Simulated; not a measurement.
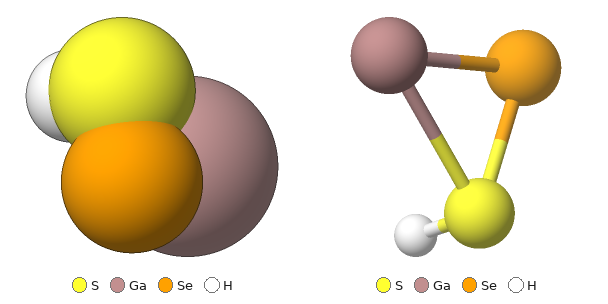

The same structure drawn twice, from different directions.

The computed structure is the end point of a PBE0-D4/def2-TZVP optimisation. No frequency run is at hand to confirm it as a minimum.

Question: Give the formula.

Answer: GaHSSe, 4 atoms: 1 gallium, 1 hydrogen, 1 sulfur and 1 selenium.

Question: Which point group does it belong to?

Answer: C1.

Question: How many bonds of each kind are drawn?

Answer: 1 Ga–S, 1 Ga–Se, 1 S–Se, 1 S–H. Sticks follow a distance rule.

Question: How many sets of symmetry-equivalent atoms are there?

Answer: 4: 1 S, 1 Ga, 1 Se, 1 H.

More results for the same structure follow; atom numbers are the same in all pictures, views and colours differ.

Geometry

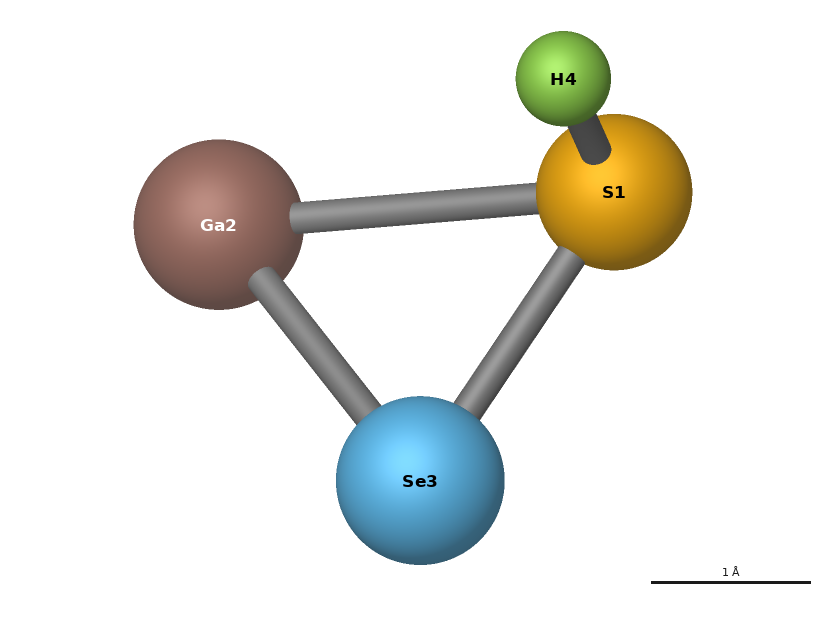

No frequency run is at hand to confirm it as a minimum.

Estimate the angles Ga2–S1–Se3, Ga2–S1–H4, Se3–S1–H4, S1–Ga2–Se3, S1–Se3–Ga2.

| angle | degrees |
| --- | --- |
| Ga2–S1–Se3 | 59.8 |
| Ga2–S1–H4 | 97.9 |
| Se3–S1–H4 | 99.8 |
| S1–Ga2–Se3 | 50.3 |
| S1–Se3–Ga2 | 70.0 |

Dipole moment

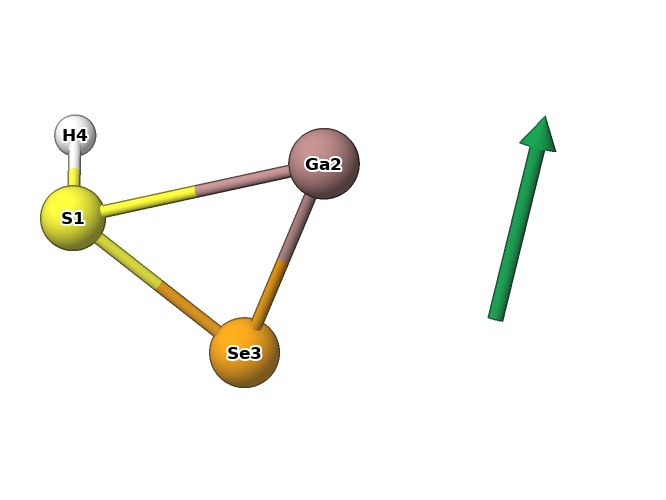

The arrow beside the molecule shows the direction of the dipole moment, from the negative to the positive end (its length means nothing). No frequency run is at hand to confirm it as a minimum. Properties computed with RKS PBE0-D4/def2-TZVP.

Question: Estimate the dipole moment.

Answer: 1.66 D; it points from the side of Se3 to the side of Ga2 (the outermost atoms at the two ends).

Electronic properties

No frequency run is at hand to confirm it as a minimum. Level of theory: RKS PBE0-D4/def2-TZVPP.

Computed properties:

- HOMO energy (Kohn–Sham orbital): −6.49 eV
- LUMO energy (Kohn–Sham orbital): −1.57 eV
- HOMO–LUMO gap: 4.91 eV

Charges

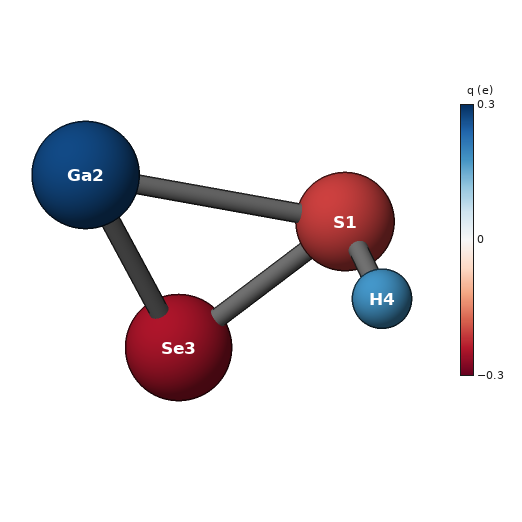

Atoms are coloured by their Mulliken charges. No frequency run is at hand to confirm it as a minimum. Properties computed with RKS PBE0-D4/def2-TZVP.

Question: Which atom carries the highest charge (most positive or least negative)?

Answer: Ga2 (0.27 e).

Question: And the lowest?

Answer: Se3 (−0.25 e).

List the Mulliken charges.

```
atom  value (e)
  S1      −0.21
 Ga2       0.27
 Se3      −0.25
  H4       0.18
```

Mulliken values depend strongly on the basis set and can even reverse the polarity of a bond.

Wall times with 4 atoms in the input: PBE0-D4/def2-TZVPP, 7 s; PBE0-D4/def2-TZVP, 52 s. They ran on 2 threads of AMD EPYC. Launch command: `dft run in.yaml --threads 2 --pin off --events-out ev --progress --plain --max-ram 4352MiB`. Each time covers all that its run computed. The hosts were shared, and the program was a development build.
